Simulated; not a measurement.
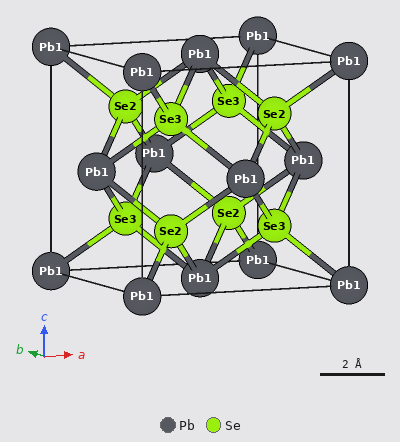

Figure 1. The starting structure (ball-and-stick view of the cell 4 times as large as that of the calculation, set on its symmetry axes, seen slightly off an axis; atoms are numbered from 1 in the order of the input). Near neighbours in the crystal (not all of them lie inside the picture): Pb has 8 Se at 3.06 Å; Se has 4 Pb at 3.06 Å.

Run report: PbSe$_{2}$, molecular dynamics (part 1 of 2)

System: PbSe$_{2}$ (Fm-3m, 3 atoms in the cell).
Method: DFT, r2SCAN, plane waves, PAW, no spin polarisation.

The structure was built on a prototype by a generator. The geometry comes from this level: r2SCAN. It belongs to a series of runs on one base structure; here: nve at 300 K. Figures and captions count atoms from 1; the log counts them from 0 in places.

## The input
```yaml
crystal:
  lattice:
    - [0.0, 3.5363334643, 3.5363334643]
    - [3.5363334643, 0.0, 3.5363334643]
    - [3.5363334643, 3.5363334643, 0.0]
  atoms:
    - { symbol: Pb, position: [0.0, 0.0, 0.0] }
    - { symbol: Se, position: [0.25, 0.25, 0.25] }
    - { symbol: Se, position: [0.75, 0.75, 0.75] }
kpoints:
  mp_grid: { grid: [4, 4, 4] }
hamiltonian:
  xc: r2scan
scf:
  occupations: { method: fermi_dirac, width: 0.026 }
md:
  ensemble: nve
  temperature: 300
  timestep: 3.0
  n_steps: 20
  initial_velocities: maxwell_boltzmann
  seed: 178
```

Command:
```bash
dft run input.yaml --threads 4 --pin off --max-ram 3686MiB --backend cpu --events-out ev --progress --plain --runs-dir out
```

## Output
```
Warning: md: disabling space-group detection — thermal motion breaks the input geometry's symmetry, so no spatial operation reduces the k-mesh or symmetrises the density; time reversal is kept, so that k and −k are solved as one point where they differ and the mesh holds both, and exact exchange and, on two spinor components, a DFT+U term hold to it where the run has them: on two components no moment then forms, and a state that bears one, which a typed moment (crystal.atoms[].spin; refused beside efield: under a hybrid functional) reaches, can lie lower, under hf by electronvolts; crystal.symmetry.detect: false (a key that needs symmetry detection or time reversal refuses this as the deck is read) with time_reversal: false beside it drops time reversal too
Engine: dft, aarch64-unknown-linux-gnu
Pseudopotentials: kind: paw
Pseudopotential: Pb, paw, valence charge 14, recommended cutoff 500 eV (meta_gga), Pb.paw
Pseudopotential: Se, paw, valence charge 16, recommended cutoff 500 eV (meta_gga), Se.paw
Functional definition: r2SCAN
  parameter k0 = 0.174
  parameter k1 = 0.065
  parameter a1 = 4.9479
  exchange = r2scan_x(k0 = k0, k1 = k1, a1 = a1)
  correlation = r2scan_c
Crystal: 3 atoms, lattice volume = 88.448 Å³
Basis set: ecut = 500 eV, 2229 PW (Γ), exchange–correlation on 160×160×160 points (64 copies of the dense FFT grid, shifted against one another)
Bands: 28, of which v1, the nominal top of the filled ones, is band 23 counted from 1 (22 counted from 0)
Symmetry: 1 space group operations
k-points: 36 of 64 (time reversal used)
Non-local potential: Pb, projectors of the file, l = 0: 2, l = 1: 2, l = 2: 2, l = 3: 2
Non-local potential: Se, projectors of the file, l = 0: 2, l = 1: 2, l = 2: 3, l = 3: 1
PAW form: soft (Blöchl's): semilocal exchange-correlation on the pseudo side does not see the compensation charge
PAW frozen core: Pb, regenerated for the run's functional (the file was generated under x = pbe(κ = 0.804, μ = 0.2195149727645171), c = pbe(β = 0.06672455060314922))
PAW frozen core: Se, regenerated for the run's functional (the file was generated under x = pbe(κ = 0.804, μ = 0.2195149727645171), c = pbe(β = 0.06672455060314922))
PAW one-centre angular grid: Pb, 590 points (default); XC on 160 Gauss nodes
PAW one-centre angular grid: Se, 590 points (default); XC on 160 Gauss nodes
Initial density: superposition of atomic densities (neutral atoms: chi_scale 0, normalization atom), corrected by the library's trained network
Initial wavefunctions: pseudopotential atomic-orbital guess
Functional: x = r2scan, c = r2scan; τ floored in thin density (d = 2e-4 eV/Å³)
SCF iter   1: F=—  HF=-22876.738601 eV  |F-HF|=—  |Δ(HF+E_count)|=         —  Δρ=5.11e-3  dr2=2.82e-2  dr2_τ=1.84e-3  ethr=1.77e-3  ⟨swp⟩=6.9  Hψ=4402  notcnv=0
preconditioner: auto → LDOS  [metal: Δε(μ)=0.030 eV  Ē_g=14.030 eV  σ=0.026 eV  W_gap=0.27  n_scr=14 (ndim 8)  ℏωp=20.1 eV  f_vac=0.104  D(μ)=10.38/eV (n_scr^D=136)  β→1.0]
SCF iter   2: F=—  HF=-22876.750046 eV  |F-HF|=—  |Δ(HF+E_count)|=   1.14e-2  Δρ=3.59e-3  dr2=2.11e-2  dr2_τ=2.10e-4  ethr=6.14e-5  ⟨swp⟩=3.0  Hψ=2438  notcnv=0  defer=3
SCF iter   3: F=—  HF=-22876.744468 eV  |F-HF|=—  |Δ(HF+E_count)|=   5.58e-3  Δρ=2.13e-3  dr2=9.26e-3  dr2_τ=1.17e-5  ethr=4.58e-5  ⟨swp⟩=3.6  Hψ=1962  notcnv=0  defer=3
SCF iter   4: F=—  HF=-22876.742415 eV  |F-HF|=—  |Δ(HF+E_count)|=   2.05e-3  Δρ=9.65e-4  dr2=7.69e-4  dr2_τ=2.11e-5  ethr=2.01e-5  ⟨swp⟩=2.8  Hψ=1486  notcnv=0  defer=3
SCF iter   5: F=—  HF=-22876.742536 eV  |F-HF|=—  |Δ(HF+E_count)|=   1.21e-4  Δρ=5.17e-4  dr2=6.28e-4  dr2_τ=7.60e-6  ethr=1.67e-6  ⟨swp⟩=2.0  Hψ=1860  notcnv=0  defer=3
SCF iter   6: F=—  HF=-22876.742201 eV  |F-HF|=—  |Δ(HF+E_count)|=   3.35e-4  Δρ=1.16e-4  dr2=2.33e-5  dr2_τ=2.73e-7  ethr=1.37e-6  ⟨swp⟩=2.0  Hψ=1840  notcnv=0  defer=3
SCF iter   7: F=—  HF=-22876.742204 eV  |F-HF|=—  |Δ(HF+E_count)|=   3.09e-6  Δρ=2.78e-5  dr2=1.10e-6  dr2_τ=2.26e-8  ethr=5.05e-8  ⟨swp⟩=2.0  Hψ=1480  notcnv=0  defer=3
SCF iter   8: F=—  HF=-22876.742203 eV  |F-HF|=—  |Δ(HF+E_count)|=   1.34e-6  Δρ=5.75e-6  dr2=4.10e-8  dr2_τ=6.90e-10  ethr=2.39e-9  ⟨swp⟩=2.0  Hψ=1840  notcnv=0  defer=3
SCF iter   9: F=-22876.742203 eV  HF=-22876.742203 eV  |F-HF|=4.22e-10  |Δ(HF+E_count)|=   3.66e-8  Δρ=1.23e-6  dr2=1.99e-9  dr2_τ=4.71e-11  ethr=6.52e-12  ⟨swp⟩=3.0  Hψ=3891  notcnv=0
SCF 1 converged in 9 iterations: F = -22876.742203 eV  dr2 = 1.99e-9
  greatest PAW one-centre occupation: 1.000 electrons in one spin orbital (limit 2), on the Se atom at site 1 (counted from 0), in its partial waves of l = 2
md step     0: t =     0.00 fs  T =   300.0 K  F+E_penalty+E_count = -22876.74220272 eV  E_kin = 0.077556 eV  conserved = -22876.66464672 eV  (9 SCF iters)
Initial density: handed on by an earlier stage of this run
Initial wavefunctions: those handed on with the density
iter 1 solved again at ethr=2.38e-7 eV; its pass at ethr=3.10e-3 eV (dr2=1.09e-4 eV) is discarded
SCF iter   1: F=—  HF=-22876.741656 eV  |F-HF|=—  |Δ(HF+E_count)|=         —  Δρ=3.54e-4  dr2=1.06e-4  dr2_τ=5.49e-4  ethr=2.38e-7  ⟨swp⟩=2.6  Hψ=5681  notcnv=0
preconditioner: auto → LDOS  [metal: Δε(μ)=0.002 eV  Ē_g=13.983 eV  σ=0.026 eV  W_gap=0.02  n_scr=14 (ndim 8)  ℏωp=20.1 eV  f_vac=0.105  D(μ)=10.83/eV (n_scr^D=168)  β→1.0]
SCF iter   2: F=—  HF=-22876.742144 eV  |F-HF|=—  |Δ(HF+E_count)|=   4.88e-4  Δρ=1.78e-4  dr2=4.01e-5  dr2_τ=4.79e-7  ethr=2.30e-7  ⟨swp⟩=2.0  Hψ=1644  notcnv=0
SCF iter   3: F=—  HF=-22876.742136 eV  |F-HF|=—  |Δ(HF+E_count)|=   8.67e-6  Δρ=5.84e-5  dr2=2.24e-6  dr2_τ=3.13e-7  ethr=8.71e-8  ⟨swp⟩=2.0  Hψ=1483  notcnv=0
SCF iter   4: F=—  HF=-22876.742137 eV  |F-HF|=—  |Δ(HF+E_count)|=   1.52e-6  Δρ=1.57e-5  dr2=3.10e-7  dr2_τ=1.27e-8  ethr=4.86e-9  ⟨swp⟩=2.0  Hψ=1467  notcnv=0
SCF iter   5: F=—  HF=-22876.742137 eV  |F-HF|=—  |Δ(HF+E_count)|=   1.53e-7  Δρ=5.49e-6  dr2=5.32e-8  dr2_τ=7.25e-10  ethr=6.74e-10  ⟨swp⟩=2.0  Hψ=1483  notcnv=0
SCF iter   6: F=—  HF=-22876.742137 eV  |F-HF|=—  |Δ(HF+E_count)|=   1.29e-8  Δρ=2.93e-6  dr2=1.47e-8  dr2_τ=1.03e-10  ethr=1.16e-10  ⟨swp⟩=2.0  Hψ=1230  notcnv=0
SCF iter   7: F=—  HF=-22876.742137 eV  |F-HF|=—  |Δ(HF+E_count)|=   3.28e-9  Δρ=1.33e-6  dr2=3.69e-9  dr2_τ=1.40e-11  ethr=3.20e-11  ⟨swp⟩=2.0  Hψ=1276  notcnv=0
SCF iter   8: F=-22876.742137 eV  HF=-22876.742137 eV  |F-HF|=7.71e-10  |Δ(HF+E_count)|=  3.06e-10  Δρ=6.93e-7  dr2=1.08e-9  dr2_τ=3.82e-12  ethr=6.52e-12  ⟨swp⟩=3.9  Hψ=2951  notcnv=0
SCF 2 converged in 8 iterations: F = -22876.742137 eV  dr2 = 1.08e-9
  greatest PAW one-centre occupation: 1.000 electrons in one spin orbital (limit 2), on the Se atom at site 2 (counted from 0), in its partial waves of l = 2
md step     1: t =     3.00 fs  T =   299.7 K  F+E_penalty+E_count = -22876.74213723 eV  E_kin = 0.077489 eV  conserved = -22876.66464801 eV  (8 SCF iters)
[... from here on the SCF iterations and repeated set-up lines of each step are left out, up to the last step ...]
SCF 3 converged in 8 iterations: F = -22876.741930 eV  dr2 = 1.44e-9
md step     2: t =     6.00 fs  T =   298.9 K  F+E_penalty+E_count = -22876.74193002 eV  E_kin = 0.077281 eV  conserved = -22876.66464937 eV  (8 SCF iters)
SCF 4 converged in 8 iterations: F = -22876.741564 eV  dr2 = 1.14e-9
md step     3: t =     9.00 fs  T =   297.5 K  F+E_penalty+E_count = -22876.74156433 eV  E_kin = 0.076914 eV  conserved = -22876.66465051 eV  (8 SCF iters)
SCF 5 converged in 8 iterations: F = -22876.741026 eV  dr2 = 8.11e-10
md step     4: t =    12.00 fs  T =   295.4 K  F+E_penalty+E_count = -22876.74102605 eV  E_kin = 0.076375 eV  conserved = -22876.66465112 eV  (8 SCF iters)
SCF 6 converged in 3 iterations: F = -22876.740307 eV  dr2 = 2.36e-9
md step     5: t =    15.00 fs  T =   292.7 K  F+E_penalty+E_count = -22876.74030743 eV  E_kin = 0.075656 eV  conserved = -22876.66465120 eV  (3 SCF iters)
SCF 7 converged in 3 iterations: F = -22876.739408 eV  dr2 = 2.38e-9
md step     6: t =    18.00 fs  T =   289.2 K  F+E_penalty+E_count = -22876.73940792 eV  E_kin = 0.074757 eV  conserved = -22876.66465101 eV  (3 SCF iters)
SCF 8 converged in 4 iterations: F = -22876.738331 eV  dr2 = 2.91e-9
md step     7: t =    21.00 fs  T =   285.0 K  F+E_penalty+E_count = -22876.73833106 eV  E_kin = 0.073680 eV  conserved = -22876.66465104 eV  (4 SCF iters)
SCF 9 converged in 4 iterations: F = -22876.737079 eV  dr2 = 2.98e-9
md step     8: t =    24.00 fs  T =   280.2 K  F+E_penalty+E_count = -22876.73707887 eV  E_kin = 0.072427 eV  conserved = -22876.66465165 eV  (4 SCF iters)
SCF 10 converged in 3 iterations: F = -22876.735648 eV  dr2 = 9.01e-10
md step     9: t =    27.00 fs  T =   274.6 K  F+E_penalty+E_count = -22876.73564756 eV  E_kin = 0.070995 eV  conserved = -22876.66465279 eV  (3 SCF iters)
SCF 11 converged in 8 iterations: F = -22876.734027 eV  dr2 = 9.63e-10
md step    10: t =    30.00 fs  T =   268.3 K  F+E_penalty+E_count = -22876.73402678 eV  E_kin = 0.069373 eV  conserved = -22876.66465423 eV  (8 SCF iters)
SCF 12 converged in 3 iterations: F = -22876.732202 eV  dr2 = 2.00e-9
md step    11: t =    33.00 fs  T =   261.3 K  F+E_penalty+E_count = -22876.73220243 eV  E_kin = 0.067547 eV  conserved = -22876.66465574 eV  (3 SCF iters)
SCF 13 converged in 4 iterations: F = -22876.730161 eV  dr2 = 6.43e-10
md step    12: t =    36.00 fs  T =   253.4 K  F+E_penalty+E_count = -22876.73016134 eV  E_kin = 0.065504 eV  conserved = -22876.66465690 eV  (4 SCF iters)
SCF 14 converged in 3 iterations: F = -22876.727896 eV  dr2 = 3.60e-10
md step    13: t =    39.00 fs  T =   244.6 K  F+E_penalty+E_count = -22876.72789589 eV  E_kin = 0.063239 eV  conserved = -22876.66465732 eV  (3 SCF iters)
SCF 15 converged in 3 iterations: F = -22876.725408 eV  dr2 = 7.09e-10
md step    14: t =    42.00 fs  T =   235.0 K  F+E_penalty+E_count = -22876.72540751 eV  E_kin = 0.060751 eV  conserved = -22876.66465688 eV  (3 SCF iters)
SCF 16 converged in 2 iterations: F = -22876.722709 eV  dr2 = 1.42e-9
md step    15: t =    45.00 fs  T =   224.6 K  F+E_penalty+E_count = -22876.72270876 eV  E_kin = 0.058053 eV  conserved = -22876.66465554 eV  (2 SCF iters)
SCF 17 converged in 3 iterations: F = -22876.719824 eV  dr2 = 4.42e-10
md step    16: t =    48.00 fs  T =   213.4 K  F+E_penalty+E_count = -22876.71982437 eV  E_kin = 0.055171 eV  conserved = -22876.66465325 eV  (3 SCF iters)
SCF 18 converged in 3 iterations: F = -22876.716792 eV  dr2 = 5.20e-10
md step    17: t =    51.00 fs  T =   201.7 K  F+E_penalty+E_count = -22876.71679154 eV  E_kin = 0.052142 eV  conserved = -22876.66464995 eV  (3 SCF iters)
SCF 19 converged in 2 iterations: F = -22876.713659 eV  dr2 = 6.68e-10
md step    18: t =    54.00 fs  T =   189.6 K  F+E_penalty+E_count = -22876.71365949 eV  E_kin = 0.049014 eV  conserved = -22876.66464574 eV  (2 SCF iters)
SCF 20 converged in 2 iterations: F = -22876.710488 eV  dr2 = 2.87e-9
md step    19: t =    57.00 fs  T =   177.3 K  F+E_penalty+E_count = -22876.71048762 eV  E_kin = 0.045847 eV  conserved = -22876.66464093 eV  (2 SCF iters)
iter 1 solved again at ethr=2.33e-7 eV; its pass at ethr=3.10e-3 eV (dr2=1.07e-4 eV) is discarded
SCF iter   1: F=—  HF=-22876.707072 eV  |F-HF|=—  |Δ(HF+E_count)|=         —  Δρ=3.45e-4  dr2=1.03e-4  dr2_τ=3.12e-4  ethr=2.33e-7  ⟨swp⟩=2.2  Hψ=5200  notcnv=0
preconditioner: auto → LDOS  [metal: Δε(μ)=0.018 eV  Ē_g=14.026 eV  σ=0.026 eV  W_gap=0.17  n_scr=14 (ndim 8)  ℏωp=20.1 eV  f_vac=0.106  D(μ)=6.98/eV (n_scr^D=64)  β→1.0]
SCF iter   2: F=—  HF=-22876.707344 eV  |F-HF|=—  |Δ(HF+E_count)|=   2.73e-4  Δρ=1.73e-4  dr2=3.07e-5  dr2_τ=5.02e-7  ethr=2.24e-7  ⟨swp⟩=2.0  Hψ=1575  notcnv=0
SCF iter   3: F=—  HF=-22876.707338 eV  |F-HF|=—  |Δ(HF+E_count)|=   6.05e-6  Δρ=4.56e-5  dr2=1.58e-6  dr2_τ=1.84e-7  ethr=6.68e-8  ⟨swp⟩=2.0  Hψ=1471  notcnv=0
SCF iter   4: F=—  HF=-22876.707341 eV  |F-HF|=—  |Δ(HF+E_count)|=   2.99e-6  Δρ=1.53e-5  dr2=3.61e-7  dr2_τ=1.18e-8  ethr=3.44e-9  ⟨swp⟩=2.0  Hψ=1472  notcnv=0
SCF iter   5: F=—  HF=-22876.707341 eV  |F-HF|=—  |Δ(HF+E_count)|=   4.71e-8  Δρ=5.65e-6  dr2=6.00e-8  dr2_τ=4.28e-10  ethr=7.85e-10  ⟨swp⟩=2.0  Hψ=1475  notcnv=0
SCF iter   6: F=—  HF=-22876.707341 eV  |F-HF|=—  |Δ(HF+E_count)|=   5.90e-9  Δρ=2.66e-6  dr2=1.39e-8  dr2_τ=7.86e-11  ethr=1.30e-10  ⟨swp⟩=2.0  Hψ=1222  notcnv=0
SCF iter   7: F=-22876.707341 eV  HF=-22876.707341 eV  |F-HF|=8.88e-10  |Δ(HF+E_count)|=  8.66e-10  Δρ=1.13e-6  dr2=1.71e-9  dr2_τ=2.43e-11  ethr=6.52e-12  ⟨swp⟩=2.9  Hψ=3771  notcnv=0
SCF 21 converged in 7 iterations: F = -22876.707341 eV  dr2 = 1.71e-9
md step    20: t =    60.00 fs  T =   165.2 K  F+E_penalty+E_count = -22876.70734136 eV  E_kin = 0.042705 eV  conserved = -22876.66463600 eV  (7 SCF iters)
iter 1 solved again at ethr=3.72e-12 eV; its pass at ethr=3.10e-3 eV (dr2=1.71e-9 eV) is discarded
SCF iter   1: F=—  HF=-22876.707341 eV  |F-HF|=—  |Δ(HF+E_count)|=         —  Δρ=1.13e-6  dr2=1.71e-9  dr2_τ=2.43e-11  ethr=3.72e-12  ⟨swp⟩=1.0  Hψ=4182  notcnv=0
preconditioner: auto → LDOS  [metal: Δε(μ)=0.020 eV  Ē_g=14.027 eV  σ=0.026 eV  W_gap=0.19  n_scr=14 (ndim 8)  ℏωp=20.1 eV  f_vac=0.106  D(μ)=6.96/eV (n_scr^D=64)  β→1.0]
SCF iter   2: F=-22876.707341 eV  HF=-22876.707341 eV  |F-HF|=6.91e-10  |Δ(HF+E_count)|=  2.07e-10  Δρ=7.59e-7  dr2=8.95e-10  dr2_τ=1.98e-11  ethr=3.72e-12  ⟨swp⟩=4.1  Hψ=3285  notcnv=0
SCF 22 converged in 2 iterations: F = -22876.707341 eV  dr2 = 8.95e-10
```

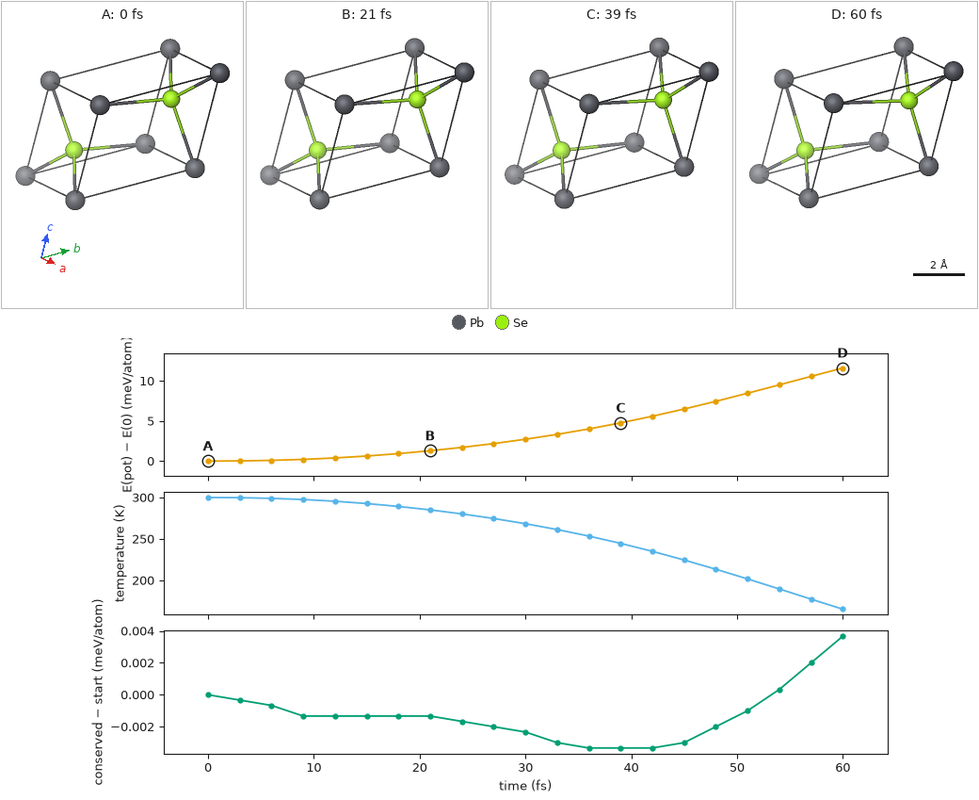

Figure 2. Frames of the molecular dynamics (ball-and-stick, reduced simulation cell, seen slightly off an axis) above the curves, on which the letters mark them. The trajectory kept here has 21 frames over 60 fs. The temperature starts at 300 K, ranges from 165 to 300 K and averages 221 K over the second half. The potential energy ends 11.6 meV/atom above its first value. The conserved quantity stays within 0.007 meV/atom. With the common drift removed, the root-mean-square displacement is 0.13 Å.

The r2SCAN dynamics run behind this (3 atoms in its input) took 2.2 min of wall time on 4 threads of Arm Neoverse N1, with a peak memory of 0.7 GiB. The host was shared with other jobs. The program was a development build.
